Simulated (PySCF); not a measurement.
# C₂H₅NSi: core binding energies at several levels of theory, part 3 of 3

PySCF 2.14.0. Atoms count from 0. The steps go on from the part before.

**9. Core holes by ΔSCF: SCAN, X2C**

The job: settings as JSON, then the geometry in Å.

```
{"job": {"kind": "xps", "basis": "def2-TZVP"}, "charge": 0, "multiplicity": 1}
N     -1.404674     1.678507     1.193011
C     -0.993975     0.695450     0.738885
C     -0.444147    -0.512921     0.160381
Si     1.369797    -0.308213    -0.396218
H     -1.052815    -0.816273    -0.707157
H     -0.497949    -1.331351     0.897049
H      1.458888     0.790151    -1.398965
H      1.799631    -1.599768    -1.008139
H      2.220043     0.002623     0.787228
```

With the program's defaults for keys left out, this is: delta-SCF UKS SCAN, def2-TZVP on the ionised atom, pcseg-1 elsewhere, spin-free X2C.

Output:

```text
ground state, core basis on atom 0 (N), 102 functions
  cycle   1  E = -423.92404768  |g| = 4.39e-01
  cycle   2  E = -423.72960436  |g| = 1.01e+00
  cycle   3  E = -423.96150078  |g| = 2.14e-01
  cycle   4  E = -423.97264704  |g| = 3.11e-02
  cycle   5  E = -423.97290236  |g| = 1.00e-02
  cycle   6  E = -423.97292717  |g| = 2.95e-03
  cycle   7  E = -423.97292804  |g| = 6.52e-04
  cycle   8  E = -423.97292824  |g| = 1.48e-04
  E(ground) = -424.00822418 Eh
hole in N 1s of atom 0
  cycle   1  E = -408.39098884  |g| = 1.79e+00
  cycle   2  E = -406.30768797  |g| = 2.30e+00
  cycle   3  E = -408.81035298  |g| = 6.45e-01
  cycle   4  E = -409.02154677  |g| = 2.78e-01
  cycle   5  E = -409.05760973  |g| = 1.60e-01
  cycle   6  E = -409.06872202  |g| = 3.26e-02
  cycle   7  E = -409.06920050  |g| = 2.12e-02
  cycle   8  E = -409.06949910  |g| = 7.95e-03
  cycle   9  E = -409.06960702  |g| = 4.19e-03
  cycle  10  E = -409.06964301  |g| = 1.08e-03
  cycle  11  E = -409.06964412  |g| = 3.57e-04
  E(ion) = -409.10464325 Eh   <S^2> = 0.8060   hole on atom = 1.000   binding energy = 405.547 eV
ground state, core basis on atom 1 (C), 102 functions
  cycle   1  E = -423.96341877  |g| = 2.40e-02
  cycle   2  E = -423.96265729  |g| = 6.24e-02
  cycle   3  E = -423.96352880  |g| = 8.07e-03
  cycle   4  E = -423.96354307  |g| = 1.89e-03
  cycle   5  E = -423.96354405  |g| = 3.86e-04
  E(ground) = -424.00234283 Eh
hole in C 1s of atom 1
  cycle   1  E = -412.68017420  |g| = 1.46e+00
  cycle   2  E = -408.98963190  |g| = 2.26e+00
  cycle   3  E = -412.57833875  |g| = 9.30e-01
  cycle   4  E = -412.91115298  |g| = 8.29e-01
  cycle   5  E = -413.18143452  |g| = 2.12e-01
  cycle   6  E = -413.20181044  |g| = 6.96e-02
  cycle   7  E = -413.20452025  |g| = 2.03e-02
  cycle   8  E = -413.20486830  |g| = 8.37e-03
  cycle   9  E = -413.20502107  |g| = 5.11e-03
  cycle  10  E = -413.20511465  |g| = 2.40e-03
  cycle  11  E = -413.20513368  |g| = 9.91e-04
  cycle  12  E = -413.20513434  |g| = 3.65e-04
  E(ion) = -413.24155308 Eh   <S^2> = 0.8121   hole on atom = 1.000   binding energy = 292.816 eV
ground state, core basis on atom 2 (C), 102 functions
  cycle   1  E = -423.96048564  |g| = 2.96e-02
  cycle   2  E = -423.95940938  |g| = 7.43e-02
  cycle   3  E = -423.96064344  |g| = 1.11e-02
  cycle   4  E = -423.96067060  |g| = 2.77e-03
  cycle   5  E = -423.96067246  |g| = 4.51e-04
  E(ground) = -423.99714942 Eh
hole in C 1s of atom 2
  cycle   1  E = -412.66396645  |g| = 1.47e+00
  cycle   2  E = -411.55085486  |g| = 1.97e+00
  cycle   3  E = -412.76371873  |g| = 9.77e-01
  cycle   4  E = -413.09969312  |g| = 5.01e-01
  cycle   5  E = -413.21071359  |g| = 8.33e-02
  cycle   6  E = -413.21365614  |g| = 2.01e-02
  cycle   7  E = -413.21387534  |g| = 5.71e-03
  cycle   8  E = -413.21390464  |g| = 2.19e-03
  cycle   9  E = -413.21391359  |g| = 1.22e-03
  cycle  10  E = -413.21391866  |g| = 6.16e-04
  cycle  11  E = -413.21391966  |g| = 3.24e-04
  E(ion) = -413.24874833 Eh   <S^2> = 0.7674   hole on atom = 1.000   binding energy = 292.479 eV
ground state, core basis on atom 3 (Si), 104 functions
  cycle   1  E = -423.98471543  |g| = 4.08e-02
  cycle   2  E = -423.98472020  |g| = 2.86e-02
  cycle   3  E = -423.98481777  |g| = 1.26e-02
  cycle   4  E = -423.98485109  |g| = 5.78e-03
  cycle   5  E = -423.98486056  |g| = 6.34e-04
  cycle   6  E = -423.98485822  |g| = 2.43e-04
  E(ground) = -423.97969316 Eh
hole in Si 1s of atom 3
  cycle   1  E = -355.01607092  |g| = 2.95e+00
  cycle   2  E = -355.11837430  |g| = 1.66e+00
  cycle   3  E = -355.55713060  |g| = 8.34e-01
  cycle   4  E = -355.80267514  |g| = 5.57e-01
  cycle   5  E = -355.93130108  |g| = 1.84e-01
  cycle   6  E = -355.94889580  |g| = 2.00e-02
  cycle   7  E = -355.94908475  |g| = 8.95e-03
  cycle   8  E = -355.94912645  |g| = 2.41e-03
  cycle   9  E = -355.94913118  |g| = 8.72e-04
  cycle  10  E = -355.94913054  |g| = 2.95e-04
  E(ion) = -355.95189293 Eh   <S^2> = 0.7522   hole on atom = 1.000   binding energy = 1851.131 eV
hole in Si 2p of atom 3
  cycle   1  E = -419.68961524  |g| = 1.18e+00
  cycle   2  E = -419.58352511  |g| = 9.74e-01
  cycle   3  E = -419.88263107  |g| = 4.90e-01
  cycle   4  E = -419.97126547  |g| = 2.61e-01
  cycle   5  E = -420.00109964  |g| = 5.88e-02
  cycle   6  E = -420.00292838  |g| = 1.21e-02
  cycle   7  E = -420.00300958  |g| = 3.62e-03
  cycle   8  E = -420.00301551  |g| = 1.28e-03
  cycle   9  E = -420.00301670  |g| = 3.68e-04
  E(ion) = -420.01071689 Eh   <S^2> = 0.7521   hole on atom = 1.003   binding energy = 108.001 eV
  2p3/2 = 107.786 eV   2p1/2 = 108.397 eV
```

Wall time 16 s (1 thread of Arm Neoverse V1, shared host); peak memory 0.48 GiB.

The holes in one table. −ε is the ground-state orbital energy:

```
       hole  stands for                           environment  ΔSCF (eV; 2p as the shell's mean)  −ε (eV)   ⟨S²⟩
  N1s on N0          N0                      nitrile nitrogen                             405.55    385.8  0.806
  C1s on C1          C1                        nitrile carbon                             292.82    274.6  0.812
  C1s on C2          C2  sp3 CH2 bonded to Si, α to a nitrile                             292.48    275.0  0.767
Si1s on Si3         Si3              silicon bonded to C, 3 H                            1851.13   1795.0  0.752
Si2p on Si3         Si3              silicon bonded to C, 3 H                             107.99     96.9  0.752
```

With the spin-orbit splitting: Si3 2p3/2 107.79, 2p1/2 108.40 eV. The table gives each 2p level as the mean over the whole 2p shell (two parts 2p3/2, one part 2p1/2), which differs a little from the single hole in the log.

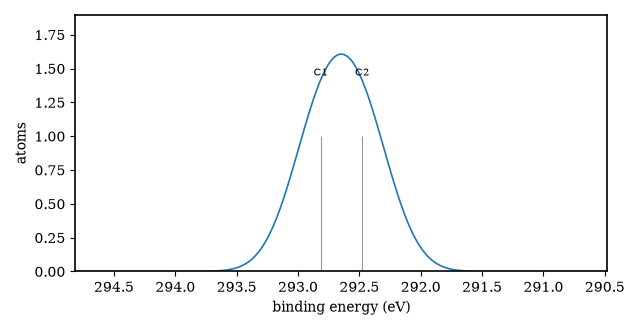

The C1s photoelectron lines, weighted by the number of atoms. Lines are broadened to a width of 0.60 eV (Gaussian).

**10. X-ray photoelectron lines: SCAN, non-relativistic**

Same as in step 9 but for these lines:

```diff
@@ -1,2 +1,2 @@
-{"job": {"kind": "xps", "basis": "def2-TZVP"}, "charge": 0, "multiplicity": 1}
+{"job": {"kind": "xps", "x2c": false}, "charge": 0, "multiplicity": 1}
 N     -1.404674     1.678507     1.193011
```

Level: delta-SCF UKS SCAN, pcX-2 on the ionised atom, pcseg-1 elsewhere, non-relativistic.

Output:

```text
ground state, core basis on atom 0 (N), 116 functions
  cycle   1  E = -423.31753869  |g| = 4.39e-01
  cycle   2  E = -423.12514797  |g| = 1.01e+00
  cycle   3  E = -423.35479467  |g| = 2.13e-01
  cycle   4  E = -423.36562614  |g| = 3.60e-02
  cycle   5  E = -423.36593960  |g| = 1.13e-02
  cycle   6  E = -423.36596551  |g| = 4.73e-03
  cycle   7  E = -423.36596910  |g| = 7.91e-04
  cycle   8  E = -423.36597038  |g| = 1.68e-04
  E(ground) = -423.40092292 Eh
hole in N 1s of atom 0
  cycle   1  E = -407.78995116  |g| = 1.84e+00
  cycle   2  E = -405.60939934  |g| = 2.52e+00
  cycle   3  E = -408.27692594  |g| = 5.79e-01
  cycle   4  E = -408.41815212  |g| = 3.59e-01
  cycle   5  E = -408.47853675  |g| = 1.75e-01
  cycle   6  E = -408.49018386  |g| = 3.95e-02
  cycle   7  E = -408.49091248  |g| = 2.02e-02
  cycle   8  E = -408.49120474  |g| = 7.60e-03
  cycle   9  E = -408.49130259  |g| = 4.04e-03
  cycle  10  E = -408.49133306  |g| = 8.75e-04
  cycle  11  E = -408.49133419  |g| = 3.57e-04
  E(ion) = -408.52601148 Eh   <S^2> = 0.8085   hole on atom = 1.000   binding energy = 404.767 eV
ground state, core basis on atom 1 (C), 116 functions
  cycle   1  E = -423.35678423  |g| = 4.08e-02
  cycle   2  E = -423.35648549  |g| = 4.08e-02
  cycle   3  E = -423.35648004  |g| = 4.07e-02
  cycle   4  E = -423.35684664  |g| = 6.25e-03
  cycle   5  E = -423.35685634  |g| = 4.16e-04
  E(ground) = -423.39537304 Eh
hole in C 1s of atom 1
  cycle   1  E = -412.07523509  |g| = 1.50e+00
  cycle   2  E = -408.25410087  |g| = 2.47e+00
  cycle   3  E = -412.04988552  |g| = 8.92e-01
  cycle   4  E = -412.27847565  |g| = 8.99e-01
  cycle   5  E = -412.60287303  |g| = 1.69e-01
  cycle   6  E = -412.61434021  |g| = 6.51e-02
  cycle   7  E = -412.61665800  |g| = 1.92e-02
  cycle   8  E = -412.61698997  |g| = 8.83e-03
  cycle   9  E = -412.61714113  |g| = 5.20e-03
  cycle  10  E = -412.61724049  |g| = 2.46e-03
  cycle  11  E = -412.61725984  |g| = 9.75e-04
  cycle  12  E = -412.61726149  |g| = 4.05e-04
  E(ion) = -412.65371036 Eh   <S^2> = 0.8219   hole on atom = 1.000   binding energy = 292.296 eV
ground state, core basis on atom 2 (C), 116 functions
  cycle   1  E = -423.35318922  |g| = 4.43e-02
  cycle   2  E = -423.35257088  |g| = 5.75e-02
  cycle   3  E = -423.35300483  |g| = 3.70e-02
  cycle   4  E = -423.35330212  |g| = 8.95e-03
  cycle   5  E = -423.35332163  |g| = 5.72e-04
  cycle   6  E = -423.35332163  |g| = 1.15e-04
  E(ground) = -423.38956984 Eh
hole in C 1s of atom 2
  cycle   1  E = -412.05896486  |g| = 1.51e+00
  cycle   2  E = -410.89587373  |g| = 2.12e+00
  cycle   3  E = -412.22052068  |g| = 9.32e-01
  cycle   4  E = -412.48608237  |g| = 5.51e-01
  cycle   5  E = -412.62208289  |g| = 8.40e-02
  cycle   6  E = -412.62484180  |g| = 1.93e-02
  cycle   7  E = -412.62504165  |g| = 5.89e-03
  cycle   8  E = -412.62507327  |g| = 2.23e-03
  cycle   9  E = -412.62508327  |g| = 1.30e-03
  cycle  10  E = -412.62508685  |g| = 6.26e-04
  cycle  11  E = -412.62508790  |g| = 3.23e-04
  E(ion) = -412.65995708 Eh   <S^2> = 0.7687   hole on atom = 1.000   binding energy = 291.968 eV
ground state, core basis on atom 3 (Si), 127 functions
  cycle   1  E = -423.38838622  |g| = 2.43e-02
  cycle   2  E = -423.38838324  |g| = 1.44e-02
  cycle   3  E = -423.38841131  |g| = 1.05e-02
  cycle   4  E = -423.38842386  |g| = 7.84e-03
  cycle   5  E = -423.38843900  |g| = 6.53e-04
  cycle   6  E = -423.38843784  |g| = 1.21e-04
  E(ground) = -423.38385057 Eh
hole in Si 1s of atom 3
  cycle   1  E = -354.60732259  |g| = 4.32e+00
  cycle   2  E = -354.74390511  |g| = 2.09e+00
  cycle   3  E = -355.17478395  |g| = 9.44e-01
  cycle   4  E = -355.37377364  |g| = 7.57e-01
  cycle   5  E = -355.62481745  |g| = 2.46e-01
  cycle   6  E = -355.65496504  |g| = 3.25e-02
  cycle   7  E = -355.65542631  |g| = 1.58e-02
  cycle   8  E = -355.65555144  |g| = 4.98e-03
  cycle   9  E = -355.65556426  |g| = 1.28e-03
  cycle  10  E = -355.65556600  |g| = 3.33e-04
  E(ion) = -355.65781540 Eh   <S^2> = 0.7525   hole on atom = 1.000   binding energy = 1842.919 eV
hole in Si 2p of atom 3
  cycle   1  E = -419.09703603  |g| = 1.22e+00
  cycle   2  E = -418.99274431  |g| = 1.06e+00
  cycle   3  E = -419.31122503  |g| = 4.62e-01
  cycle   4  E = -419.38006227  |g| = 2.80e-01
  cycle   5  E = -419.41380295  |g| = 6.37e-02
  cycle   6  E = -419.41595695  |g| = 1.25e-02
  cycle   7  E = -419.41603454  |g| = 5.03e-03
  cycle   8  E = -419.41604579  |g| = 1.46e-03
  cycle   9  E = -419.41604797  |g| = 3.57e-04
  E(ion) = -419.42320794 Eh   <S^2> = 0.7523   hole on atom = 1.002   binding energy = 107.775 eV
  2p3/2 = 107.556 eV   2p1/2 = 108.172 eV
```

Wall time 17 s (1 thread of Arm Neoverse V1, shared host); peak memory 0.48 GiB.

The holes in one table. −ε is the ground-state orbital energy:

```csv
hole,stands for,environment,ΔSCF (eV; 2p as the shell's mean),−ε (eV),⟨S²⟩
N1s on N0,N0,nitrile nitrogen,404.77,385.7,0.808
C1s on C1,C1,nitrile carbon,292.30,274.6,0.822
C1s on C2,C2,"sp3 CH2 bonded to Si, α to a nitrile",291.97,275.0,0.769
Si1s on Si3,Si3,"silicon bonded to C, 3 H",1842.92,1789.8,0.753
Si2p on Si3,Si3,"silicon bonded to C, 3 H",107.76,96.9,0.752
```

With the spin-orbit splitting: Si3 2p3/2 107.56, 2p1/2 108.17 eV. The table gives each 2p level as the mean over the whole 2p shell (two parts 2p3/2, one part 2p1/2), which differs a little from the single hole in the log.

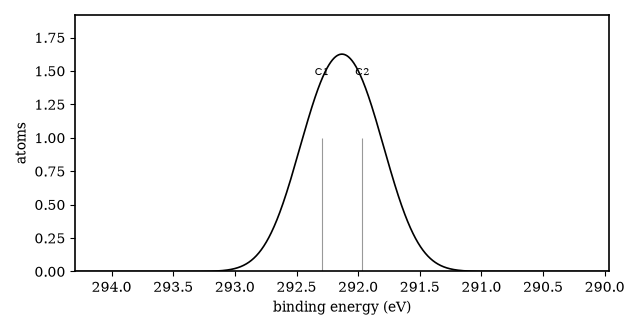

The C1s photoelectron lines, weighted by the number of atoms. Lines are broadened to a width of 0.60 eV (Gaussian).

**11. What came out**

This closing draws on all 3 parts.

```
                                                  quantity                    value
                      rotational constants (main isotopes)    18.88, 2.97, 2.69 GHz
                          C1s binding energies, SCAN/pcX-2  C1 292.40, C2 292.07 eV
                          N1s binding energies, SCAN/pcX-2             N0 404.98 eV
                         Si1s binding energies, SCAN/pcX-2           Si3 1847.27 eV
                         Si2p binding energies, SCAN/pcX-2            Si3 107.72 eV
                         C1s binding energies, B3LYP/pcX-2  C1 292.60, C2 292.08 eV
                         N1s binding energies, B3LYP/pcX-2             N0 405.07 eV
                        Si1s binding energies, B3LYP/pcX-2           Si3 1845.92 eV
                        Si2p binding energies, B3LYP/pcX-2            Si3 107.70 eV
                          C1s binding energies, PBE0/pcX-2  C1 292.03, C2 291.59 eV
                          N1s binding energies, PBE0/pcX-2             N0 404.54 eV
                         Si1s binding energies, PBE0/pcX-2           Si3 1845.06 eV
                         Si2p binding energies, PBE0/pcX-2            Si3 107.35 eV
                           C1s binding energies, PBE/pcX-2  C1 291.49, C2 291.17 eV
                           N1s binding energies, PBE/pcX-2             N0 404.11 eV
                          Si1s binding energies, PBE/pcX-2           Si3 1843.91 eV
                          Si2p binding energies, PBE/pcX-2            Si3 107.02 eV
C1s binding energies, HF/pcX-2 (standing for 1 of 2 atoms)             C2 291.95 eV
                           Si1s binding energies, HF/pcX-2           Si3 1848.18 eV
                           Si2p binding energies, HF/pcX-2            Si3 107.19 eV
                          C1s binding energies, SCAN/pcX-1  C1 292.44, C2 292.09 eV
                          N1s binding energies, SCAN/pcX-1             N0 405.03 eV
                         Si1s binding energies, SCAN/pcX-1           Si3 1847.32 eV
                         Si2p binding energies, SCAN/pcX-1            Si3 107.85 eV
                      C1s binding energies, SCAN/def2-TZVP  C1 292.82, C2 292.48 eV
                      N1s binding energies, SCAN/def2-TZVP             N0 405.55 eV
                     Si1s binding energies, SCAN/def2-TZVP           Si3 1851.13 eV
                     Si2p binding energies, SCAN/def2-TZVP            Si3 107.99 eV
        C1s binding energies, SCAN/pcX-2, non-relativistic  C1 292.30, C2 291.97 eV
        N1s binding energies, SCAN/pcX-2, non-relativistic             N0 404.77 eV
       Si1s binding energies, SCAN/pcX-2, non-relativistic           Si3 1842.92 eV
       Si2p binding energies, SCAN/pcX-2, non-relativistic            Si3 107.76 eV
```

In words: Single values in the summary come from the first sound run of each kind (SCAN/pcX-2), which need not be the best level. The start of the PBE0/def2-SVP relaxation was shaken at random by about 0.01 Å, so part of the energy gained, and of the first lengths quoted, undoes that. Relaxing lowered the energy by 0.209 eV in 4 steps; the close pair that moved most is C2–Si3, from 1.975 to 1.908 Å. At SCAN/pcX-2: C1 (nitrile carbon) binds its C1s electron 0.32 eV more tightly than C2 (sp3 CH2 bonded to Si, α to a nitrile). At B3LYP/pcX-2: C1 (nitrile carbon) binds its C1s electron 0.51 eV more tightly than C2 (sp3 CH2 bonded to Si, α to a nitrile). At PBE0/pcX-2: The C1s levels kept as sound span 0.44 eV, from C2 (sp3 CH2 bonded to Si, α to a nitrile) up to C1 (nitrile carbon). At SCAN/pcX-1: The C1s levels kept as sound span 0.35 eV, from C2 (sp3 CH2 bonded to Si, α to a nitrile) up to C1 (nitrile carbon). At SCAN/def2-TZVP: C1 (nitrile carbon) binds its C1s electron 0.34 eV more tightly than C2 (sp3 CH2 bonded to Si, α to a nitrile).
